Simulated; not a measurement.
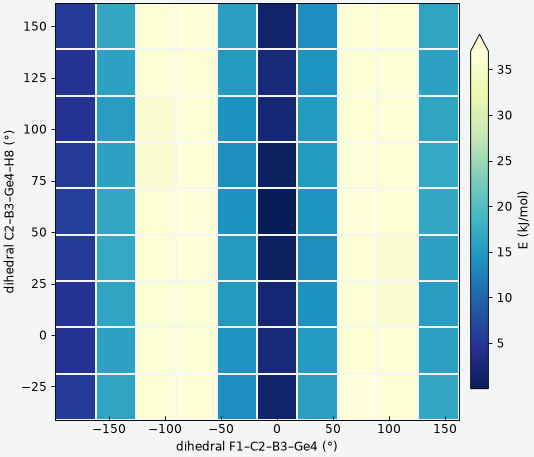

Energy landscape of CH₆BFGe, SMILES FC[BH][GeH3]. First axis: dihedral F1–C2–B3–Ge4. Second axis: dihedral C2–B3–Ge4–H8. Nothing is relaxed (all other coordinates rigid). The grid has 10 × 9 points. Energies are in kJ/mol, from the relaxed molecule at the same level. All numbers below come from RHF/def2-TZVP.

The picture shows one coloured cell a grid point, one colour for all values above the top of the scale. 

Q: Describe this landscape.

A: The lowest grid point is at dihedral F1–C2–B3–Ge4 = 0°, dihedral C2–B3–Ge4–H8 = 60.0°, 0.0 kJ/mol from the relaxed molecule at the same level. Some other grid points that lie below all their computed neighbours, which need not make them true minima: dihedral F1–C2–B3–Ge4 = −180°, dihedral C2–B3–Ge4–H8 = −7.5° (4.7 kJ/mol higher); dihedral F1–C2–B3–Ge4 = −180°, dihedral C2–B3–Ge4–H8 = 127.5° (4.7 kJ/mol higher). The highest grid point, dihedral F1–C2–B3–Ge4 = 72°, dihedral C2–B3–Ge4–H8 = −30.0°, lies 37.0 kJ/mol above the lowest.

The input of one point:

```yaml
crystal:
  periodic: [false, false, false]
  atoms:
    - { symbol: F, position_ang: [-1.975888, 0.33328, -0.303166] }
    - { symbol: C, position_ang: [-0.901138, 0.88343, -0.957767] }
    - { symbol: B, position_ang: [0.496432, 0.384639, -0.453938] }
    - { symbol: Ge, position_ang: [0.713613, -1.012478, 1.097054] }
    - { symbol: H, position_ang: [-1.010296, 0.666745, -2.018998] }
    - { symbol: H, position_ang: [-0.966182, 1.965274, -0.855277] }
    - { symbol: H, position_ang: [1.437752, 0.854192, -1.013059] }
    - { symbol: H, position_ang: [0.020031, -2.334492, 0.725648] }
    - { symbol: H, position_ang: [0.074642, -0.477292, 2.390152] }
    - { symbol: H, position_ang: [2.193918, -1.317687, 1.389506] }
basis:
  gaussian: { orbitals: def2-TZVP }
hamiltonian:
  xc: hf
output:
  forces: true
```

Each point was launched as `dft run input.yaml --threads 1 --pin off --max-ram 2560MiB --backend cpu --events-out ev --progress --plain --runs-dir out`. Time for the 90 points that were run: 11 min on 1 thread of Arm Neoverse V1, with other jobs on the host.
